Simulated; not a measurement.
## Run report: SiH$_{3}$F, single-point calculation

- system: SiH$_{3}$F
- method: CCSD/def2-TZVPP, RHF

The geometry comes from this level: PBE0-D4/def2-TZVP.

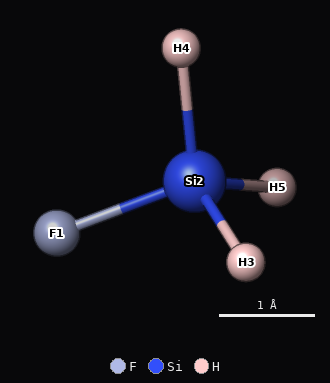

*The structure (ball-and-stick view, seen at a tilt; atoms are numbered from 1 in the order of the input).*

Bond lengths as drawn: F–Si 1.60 Å and H–Si 1.48 Å.

Input:
```yaml
crystal:
  periodic: [false, false, false]
  atoms:
    - {symbol: F, position_ang: [-1.274600, 0.162800, 0.858000]}
    - {symbol: Si, position_ang: [0.043300, -0.019300, -0.030700]}
    - {symbol: H, position_ang: [-0.367800, -0.192600, -1.443700]}
    - {symbol: H, position_ang: [0.768600, -1.217900, 0.451600]}
    - {symbol: H, position_ang: [0.880500, 1.193400, 0.123400]}
basis:
  gaussian: {orbitals: def2-TZVPP}
magnetization: {spin_polarized: false}
correlation: {method: ccsd, frozen_orbitals: {F: 1, H: 0, Si: 5}}
accuracy: high
scf: {omitted_lower_state_checks: [cluster_reference, increment]}
```

Machine: 1 thread of Intel Xeon (Granite Rapids), 16 GiB of memory available, shared host.

Launched with:
```bash
dft run job.yaml --threads 1 --pin off --max-ram 3480MiB --events-out events.jsonl --progress --plain --runs-dir runs
```

Log:
```
Functional definition: HF
  name "HF"
  exchange = exact_x
  correlation = 0
these checks for a lower state are left out or cut short: cluster_reference, increment
1908 factors; integrals over basis functions are off by at most 3.3e-9 eV
mean field evaluation 1: about -10617.3429 eV, gradient 2.6e1 eV
mean field evaluation 2: about -10617.3453 eV, gradient 2.6e1 eV
mean field evaluation 4: about -10618.7400 eV, gradient 1.9e0 eV
mean field evaluation 8: about -10618.7567 eV, gradient 2.4e-4 eV
mean field -10618.75673387 eV, -390.2321123181 hartree, gradient 1.3e-8 eV, S^2 0.000000; 0 other end points of the search recorded, 0 dependent functions left out
6 core orbitals not correlated: weight in the atoms' cores, before any rotation towards them, 1.000 or more for the frozen orbitals, at most 0.000 for the correlated occupied ones
reference -10618.75673387 eV, -390.2321123181 hartree; 7, 7 occupied and 102, 102 virtual orbitals, 1908 factors
second order -10.41008849 eV of doubles, -0.00000000 eV of singles
cycle   1  -10.68409188 eV  change   -2.7e-1 eV  update   7.1e-2
cycle   2  -10.95081899 eV  change   -2.7e-1 eV  update   2.1e-2
cycle   3  -11.01480915 eV  change   -6.4e-2 eV  update   1.0e-2
cycle   4  -11.00768912 eV  change    7.1e-3 eV  update   1.8e-3
cycle   5  -11.00746730 eV  change    2.2e-4 eV  update   6.9e-4
cycle   6  -11.00775999 eV  change   -2.9e-4 eV  update   1.8e-4
cycle   7  -11.00766856 eV  change    9.1e-5 eV  update   5.6e-5
cycle   8  -11.00765179 eV  change    1.7e-5 eV  update   1.3e-5
cycle   9  -11.00765591 eV  change   -4.1e-6 eV  update   4.8e-6
cycle  10  -11.00765557 eV  change    3.5e-7 eV  update   1.3e-6
cycle  11  -11.00765520 eV  change    3.7e-7 eV  update   4.7e-7
cycle  12  -11.00765569 eV  change   -5.0e-7 eV  update   1.6e-7
cycle  13  -11.00765574 eV  change   -4.5e-8 eV  update   5.5e-8
cycle  14  -11.00765583 eV  change   -9.3e-8 eV  update   2.5e-8
cycle  15  -11.00765583 eV  change    6.7e-9 eV  update   1.7e-8
cycle  16  -11.00765573 eV  change    9.3e-8 eV  update   8.5e-8
cycle  17  -11.00765573 eV  change    7.1e-9 eV  update   2.0e-8
cycle  18  -11.00765571 eV  change    1.1e-8 eV  update   6.2e-9
cycle  19  -11.00765571 eV  change   6.7e-11 eV  update   2.1e-9
cycle  20  -11.00765571 eV  change   8.8e-11 eV  update  7.0e-10
Total energy: -10629.76438959 eV, -390.6366362043 hartree
Checks for a lower state left out: cluster_reference, increment
```

Results in brief:

| quantity | value |
| --- | --- |
| outcome | converged |
| total energy | −390.636636 hartree |
| SCF energy | −390.232112 hartree |
| MP2 energy | −390.614676 hartree |
| CCSD energy | −390.636636 hartree |
| correlation energy | −0.404524 hartree |
| basis functions | 115 |
| T1 diagnostic | 0.011 |
| SCF solution under orbital rotations | stable |
| wall time | 9.6 s |
| peak memory | 1 GiB |
